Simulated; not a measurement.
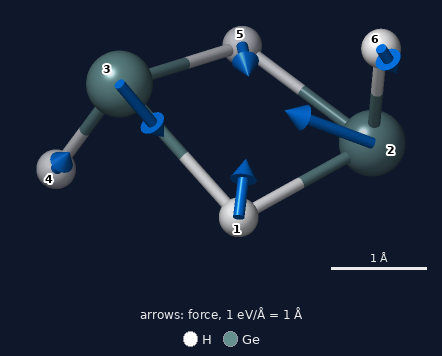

Starting geometry of Ge2H4 with the computed forces as blue arrows. Style: ball-and-stick. Shown at a tilt.

The reaction that was planned forms H1–Ge3 and breaks H1–Ge2 (atoms numbered from 1 in input order).

Theory: RKS PBE0-D4/def2-SVP.

Input
```yaml
crystal:
  periodic: [false, false, false]
  atoms:
    - {symbol: H, position_ang: [-0.833100, -0.680200, -0.472700]}
    - {symbol: Ge, position_ang: [0.848800, -1.233400, -0.087500]}
    - {symbol: Ge, position_ang: [-0.770100, 1.052000, 0.271900]}
    - {symbol: H, position_ang: [-0.636300, 1.553400, -1.271900]}
    - {symbol: H, position_ang: [0.997100, 0.548500, 0.089700]}
    - {symbol: H, position_ang: [0.393600, -1.240200, 1.470600]}
basis:
  gaussian: {orbitals: def2-SVP}
hamiltonian: {xc: pbe0, dispersion: d4}
relax: {f_tol: 0.04, max_steps: 150, escape_saddle: false, constraints: [{distance: [0, 2]}, {distance: [0, 1]}]}
```

Launched with:
```bash
dft run in.yaml --threads 2 --pin off --events-out ev --progress --plain --max-ram 4352MiB
```

### What follows when this structure is relaxed?

It isn't relaxed: the largest force vector, on Ge2, is 1.12 eV/Å. The final displacements have little in common with the starting forces (cosine between the two patterns 0.26). Over 4 geometry steps the energy falls by 6.82 kJ/mol. The largest force component left free by the constraints goes from 0.56 to 0.032 eV/Å. The atom that moves furthest after the best rigid fit is H6 (0.20 Å). By element the largest moves are H 0.20 Å, Ge 0.12 Å. Among the contacts that change: Ge3–H5 1.847 → 1.750 Å, Ge2–H5 1.797 → 1.747 Å, Ge3–H4 1.629 → 1.595 Å, Ge2–H6 1.623 → 1.594 Å. Among the angles between lasting bonds that change: Ge2–H5–Ge3 101.6° → 106.5°, H4–Ge3–H5 84.9° → 87.1°.

Time and hardware: the PBE0-D4/def2-SVP run behind this (6 atoms in its input) took 8.5 s of wall time on 2 threads of Arm Neoverse V2. The host was shared, and the program was a development build.
